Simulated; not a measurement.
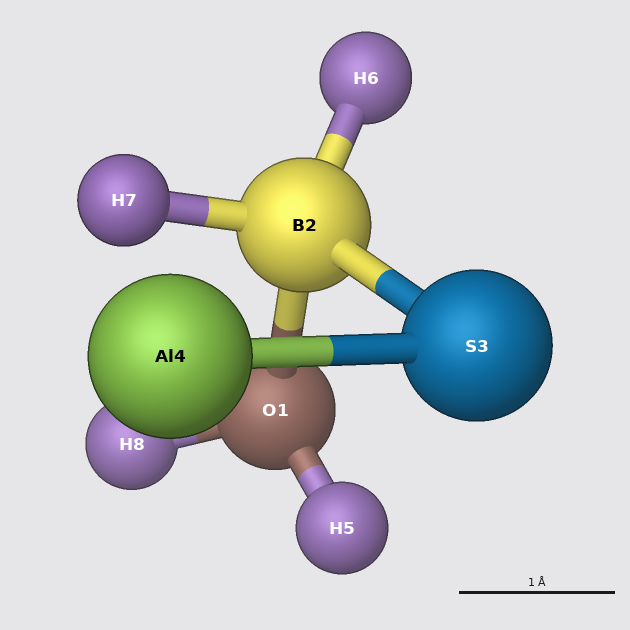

The view is orthographic, and the bar gives the scale. The geometry was computed by an optimisation with PBE0-D4/def2-TZVP. No frequency run is at hand to confirm it as a minimum.

Write Cartesian coordinates in Å in the frame of the picture: x to the right, y up, z towards the viewer, origin at the mean of the atomic positions.

```xyz
8
AlBH4OS
O    0.01  -0.56  -1.19
B    0.19   0.64  -0.02
S    1.31  -0.14   1.25
Al  -0.67  -0.21   2.31
H    0.44  -1.33  -0.77
H    0.60   1.59  -0.62
H   -0.97   0.80   0.38
H   -0.92  -0.78  -1.34
```

Run time: the PBE0-D4/def2-TZVP run behind this (8 atoms in its input) took 27 s on 2 threads of Intel Xeon 6975P-C. The host was shared with other jobs. The program was a development build.
